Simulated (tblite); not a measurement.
**CH3BrO2 (SMILES OC(O)Br) at GFN2-xTB**

Aim: the vertical singlet–triplet gap of CH3BrO2 at GFN2-xTB, from 2 runs. The job is set up through an ASE script.

Program for the calculation: tblite 0.8.0.

14 further runs of the same task are left out: 14 set aside as unsound or not needed.

## (1) The molecule

CH3BrO2 has 7 atoms, charge 0, and is taken as a singlet. As SMILES, `OC(O)Br`. The shape is that of a GFN2-xTB optimisation. This is one conformer, not always the lowest.

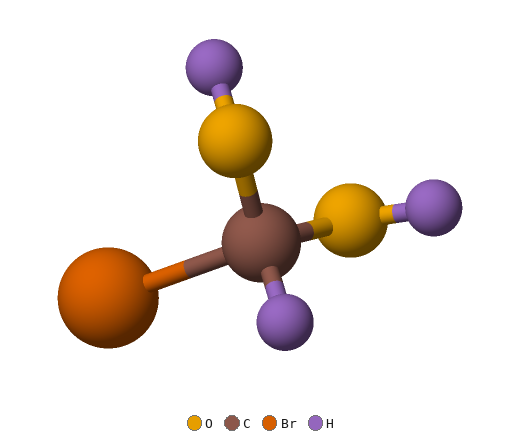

The structure, seen from a chosen angle (oxygen amber, carbon brown, bromine orange, hydrogen purple).

## (2) Energy and gradient at GFN2-xTB

Input file xtb_job.py:

```python
import json
import numpy as np
from ase import Atoms
from tblite.ase import TBLite
from ase.units import Hartree
from ase.units import Debye

molecule = Atoms(
    symbols=["O", "C", "O", "Br", "H", "H", "H"],
    positions=[
        [-0.652550, 0.785980, 0.719000],
        [-0.140360, -0.296420, 0.079190],
        [1.106290, -0.098650, -0.469100],
        [-1.275210, -0.815140, -1.469640],
        [-0.625030, 1.565420, 0.144270],
        [-0.187480, -1.142060, 0.776390],
        [1.774330, 0.000870, 0.219890],
    ],
)
start = molecule.get_positions()

molecule.calc = TBLite(method="GFN2-xTB", accuracy=0.1, spin_polarization=1.0, verbosity=0)
print(f"Energy: {molecule.get_potential_energy() / Hartree:.6f} Eh")
print(f"Dipole: {np.linalg.norm(molecule.get_dipole_moment()) / Debye:.4f} D")
for a, q in zip(molecule, molecule.get_charges()):
    print(f"{a.symbol}{a.index + 1} {q:+.4f}")
print("Forces (eV/angstrom):")
for a, F in zip(molecule, molecule.get_forces()):
    print(f"{a.symbol:<2} {F[0]:11.6f} {F[1]:11.6f} {F[2]:11.6f}")
json.dump(dict(energy=molecule.get_potential_energy(), forces=molecule.get_forces().tolist(), dipole=molecule.get_dipole_moment().tolist(), charges=molecule.get_charges().tolist(),
               symbols=molecule.get_chemical_symbols(), start=start.tolist(), final=molecule.positions.tolist()), open("results.json", "w"))
```

Run with:

```
$ python xtb_job.py
```

What it wrote:

```text
Energy: -15.878571 Eh
Dipole: 4.5936 D
O1 -0.4130
C2 +0.3226
O3 -0.4255
Br4 -0.1773
H5 +0.3310
H6 +0.0490
H7 +0.3132
Forces (eV/angstrom):
O     0.005697   -0.015897   -0.004875
C     0.010178    0.014724    0.018206
O    -0.011338    0.005980   -0.004349
Br   -0.007522   -0.001881   -0.008476
H    -0.003235    0.006210   -0.007066
H     0.000314   -0.003090    0.000166
H     0.005906   -0.006046    0.006394
```

Run time: 0.48 s. Hardware: 1 thread of Intel Xeon at 2.50GHz (Skylake/Cascade Lake), shared host.

## (3) The triplet

Input file script.py:

```python
import json
import numpy as np
from ase import Atoms
from tblite.ase import TBLite
from ase.units import Debye

system = Atoms(
    symbols=["O", "C", "O", "Br", "H", "H", "H"],
    positions=[
        [-0.652550, 0.785980, 0.719000],
        [-0.140360, -0.296420, 0.079190],
        [1.106290, -0.098650, -0.469100],
        [-1.275210, -0.815140, -1.469640],
        [-0.625030, 1.565420, 0.144270],
        [-0.187480, -1.142060, 0.776390],
        [1.774330, 0.000870, 0.219890],
    ],
)
start = system.get_positions()

system.calc = TBLite(
    method="GFN2-xTB",
    charge=0,
    multiplicity=3,
    accuracy=0.1,
    spin_polarization=1.0,
    verbosity=0,
)
print(f"Energy: {system.get_potential_energy():.6f} eV")
print(f"Dipole: {np.linalg.norm(system.get_dipole_moment()) / Debye:.4f} D")
print("Charges:", np.round(system.get_charges(), 4))
print("Forces (eV/angstrom):")
for a, F in zip(system, system.get_forces()):
    print(f"{a.symbol:<2} {F[0]:11.6f} {F[1]:11.6f} {F[2]:11.6f}")
json.dump(dict(energy=system.get_potential_energy(), forces=system.get_forces().tolist(), dipole=system.get_dipole_moment().tolist(), charges=system.get_charges().tolist(),
               symbols=system.get_chemical_symbols(), start=start.tolist(), final=system.positions.tolist()), open("results.json", "w"))
```

Run with:

```
$ python script.py
```

What it wrote:

```text
Energy: -427.003479 eV
Dipole: 4.0030 D
Charges: [-0.4341  0.2179 -0.4297  0.0018  0.3121  0.0364  0.2957]
Forces (eV/angstrom):
O    -0.377712    1.011480    0.948309
C     2.862428    0.826800    3.254847
O     0.554195   -0.102220    0.146415
Br   -3.406802   -1.573098   -4.556290
H    -0.013009   -0.117729   -0.068197
H     0.138962   -0.146782    0.288426
H     0.241938    0.101548   -0.013511
```

Wall time 0.42 s (1 thread of Intel Xeon at 2.50GHz (Skylake/Cascade Lake), shared host).

## (4) Summary of results

Level: GFN2-xTB.

| quantity | value |
| --- | --- |
| singlet: total energy | -15.87857 Eh |
| singlet: dipole moment | 4.59 D |
| singlet: largest force on an atom | 0.026 eV/Å |
| triplet: total energy | -15.69209 Eh |
| triplet: dipole moment | 4.00 D |
| triplet: largest force on an atom | 5.903 eV/Å |
| vertical energy of the triplet above the singlet | 5.074 eV |

**Reading.** At this shape the triplet lies 5.07 eV (490 kJ/mol) above the singlet.
